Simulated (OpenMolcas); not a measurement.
**Li2 (lithium dimer) at KT2/ANO-XS-VDZP (DKH2)**

What is the energy change on altering one bond length of Li2 (lithium dimer) at KT2/ANO-XS-VDZP (DKH2)? 

The calculation is run with OpenMolcas 26.06.

## (1) The system as given

Li2 has 2 atoms, charge 0, and is taken as a singlet. As SMILES, `[Li][Li]`. Geometry: the measured bond length.

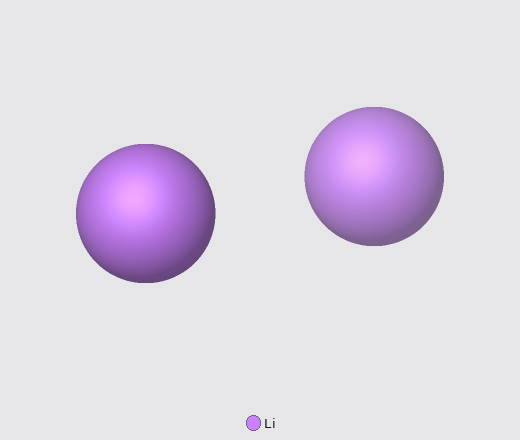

The structure, seen from a chosen angle (lithium purple).

## (2) A single-point energy at KT2/ANO-XS-VDZP (DKH2)

The input, job.input:

```
* Li2 Kohn-Sham DFT
>>> EXPORT MOLCAS_PRINT=2

&GATEWAY
 Coord
 2
 angstrom
 Li       0.000000       0.000000       0.000000
 Li       0.000000       0.000000       2.672900
 Basis
 ANO-XS-VDZP
 Group
 NoSym

&SEWARD
 Relativistic
 R02E00
 GridInput
 Grid=UltraFine
 End of Grid

&SCF
 KSDFT
 KT2
 PrOrbitals
 0
```

On the command line:

```
export MOLCAS_MEM=1860
pymolcas job.input > job.log
```

Standard output:

```text
--- Start Module: gateway ---
[...]
--- Stop Module: gateway /rc=_RC_ALL_IS_WELL_ ---
--- Start Module: seward ---
[...]
      Basis functions           12
--- Stop Module: seward /rc=_RC_ALL_IS_WELL_ ---
--- Start Module: scf ---
[...]
       Convergence after   7 Iterations
[...]
::    Total KS-DFT energy                             -15.3090884972
[...]
      Total spin, S                                     0.0000000000
[...]
      Total electronic charge=    6.000000
      Total            charge=   -0.000000
[...]
      Dipole Moment (debye):
      Origin of the operator (angstrom)=    0.0000    0.0000    1.3364
                   X=  6.5479E-14               Y=  3.2866E-14               Z= -1.9294E-12           Total=  1.9308E-12
      Quadrupole Moment (debye*angstrom):
[...]
--- Stop Module: scf /rc=_RC_ALL_IS_WELL_ ---
[...]
```

Wall time 2.5 s (1 thread of Arm Neoverse V1, shared host); peak memory 0.37 GiB.

## (3) The distorted shape, same level

The input, job.input:

```
* Li2 Kohn-Sham DFT

&gateway
 coord
 2
 angstrom
 Li       0.000000       0.000000      -4.009300
 Li       0.000000       0.000000       2.672900
 basis=ANO-XS-VDZP
 group=NoSym

&seward
 relativistic=R02E00
 gridinput
 Grid=UltraFine
 End of Grid

&scf
 ksdft=KT2
 prorbitals=0
```

On the command line:

```
export MOLCAS_MEM=1860
pymolcas job.input > job.log
```

Standard output:

```text
--- Start Module: gateway ---
[...]
--- Stop Module: gateway /rc=_RC_ALL_IS_WELL_ ---
--- Start Module: seward ---
[...]
      Basis functions           12
--- Stop Module: seward /rc=_RC_ALL_IS_WELL_ ---
--- Start Module: scf ---
[...]
       Convergence after   5 Iterations
[...]
::    Total KS-DFT energy                             -15.2585910230
[...]
      Total spin, S                                     0.0000000000
[...]
      Total electronic charge=    6.000000
      Total            charge=   -0.000000
[...]
      Dipole Moment (debye):
      Origin of the operator (angstrom)=    0.0000    0.0000   -0.6682
                   X=  1.0285E-13               Y=  8.7404E-15               Z=  9.1145E-05           Total=  9.1145E-05
      Quadrupole Moment (debye*angstrom):
[...]
--- Stop Module: scf /rc=_RC_ALL_IS_WELL_ ---
[...]
```

It took 2.3 s on 1 thread of Arm Neoverse V1, shared host; peak memory 0.37 GiB.

## (4) Summary of results

At KT2/ANO-XS-VDZP (DKH2):

| quantity | value |
| --- | --- |
| first shape: total energy | -15.30909 Eh |
| first shape: dipole moment | 0.00 D |
| first shape: HOMO energy | -3.18 eV |
| first shape: LUMO energy | -1.57 eV |
| first shape: HOMO–LUMO gap | 1.61 eV |
| distorted shape: total energy | -15.25859 Eh |
| distorted shape: dipole moment | 0.00 D |
| distorted shape: HOMO energy | -2.81 eV |
| distorted shape: LUMO energy | -2.67 eV |
| distorted shape: HOMO–LUMO gap | 0.15 eV |
| energy change with the Li1–Li2 bond stretched from 2.673 to 6.682 Å | 1.374 eV |

One bond (distorted shape) is far stretched, which a spin-restricted single reference describes badly; a broken-symmetry solution may lie lower. With the Li1–Li2 bond stretched from 2.673 to 6.682 Å the energy rises by 1.37 eV (133 kJ/mol). The first shape isn't relaxed at this level, so the change isn't measured from a minimum. A restricted reference can't describe the breaking bond well at this length.
